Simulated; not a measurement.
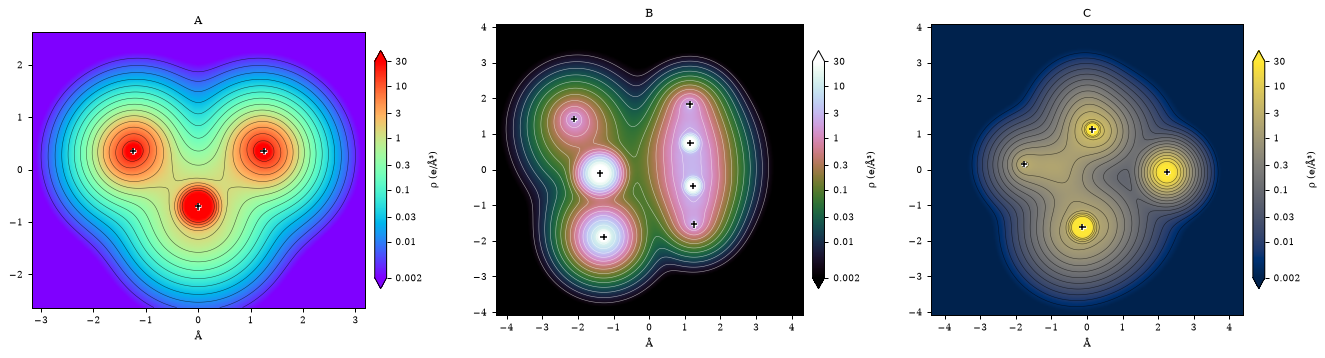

The total electron density of 3 systems, each on a plane through atoms (crosses mark nuclei in the plane).

These are results of an electronic-structure code, isolated molecule in a Gaussian basis; Kohn-Sham density functional theory, functional PBE0, not measurements.

System 1: CH₅NNaS (charge +1), the plane of atoms N2, Na3 and S4. Geometry: r2SCAN-D4/def2-SVP.

```xyz
9

C    -2.1853    1.4715   -0.7973
N    -1.0134    0.6675   -0.4312
Na   -2.0394   -1.4946   -0.1228
S    -3.7644    0.7502   -0.1880
H    -3.6682    1.1736    1.0946
H    -2.2984    1.4785   -1.8915
H    -2.1365    2.5195   -0.4623
H    -0.6291    1.0058    0.4559
H    -0.2668    0.8262   -1.1144
```

System 2: F₂S (SMILES FSF), the molecular plane. Geometry: B3LYP-D3(BJ)/6-311G**.

```yaml
atoms:
  - { symbol: F, position_ang: [0.7862, -1.0284, -0.2453] }
  - { symbol: F, position_ang: [0.6107, 1.4204, 0.1981] }
  - { symbol: S, position_ang: [1.2887, 0.3926, -0.8753] }
```

System 3: C₂H₃FMg, the molecular plane. Geometry: B3LYP-D3(BJ)/def2-SVP.

```yaml
atoms:
  - { symbol: C, position_ang: [1.5178, 0.5014, -1.0829] }
  - { symbol: C, position_ang: [1.4499, -0.7039, -1.2086] }
  - { symbol: F, position_ang: [0.0795, 1.6209, 1.1596] }
  - { symbol: Mg, position_ang: [-0.0191, -0.1472, 0.9676] }
  - { symbol: H, position_ang: [1.4162, -1.7698, -1.3569] }
  - { symbol: H, position_ang: [1.5515, 1.5686, -0.9342] }
  - { symbol: H, position_ang: [-0.4782, -1.7384, 1.3173] }
```

Question: Match each panel to its system.

Answer: Panel A is system 2, F₂S: the plane holds F and S. S–F (1.63 Å): ρ is about 1.4 e/Å³ halfway. Panel B is system 3, C₂H₃FMg: the plane holds C, F, Mg and H. C–C (1.21 Å): the density is about 2.8 e/Å³ at the midpoint. Panel C is system 1, CH₅NNaS: the plane holds N, Na, S and H. Na–N (2.41 Å): ρ is about 0.19 e/Å³ halfway.

Timing: 3 timed runs behind this (inputs of 3 to 9 atoms) needed 7 to 20 s of wall time each, on 1 to 2 threads of AMD EPYC (Zen 3). Launch command of the longest: `dft run input.yaml --threads 2 --pin off --max-ram 4350MiB --events-out events.jsonl --progress --plain --runs-dir runs`. The hosts were shared with other jobs. The program was a development build.
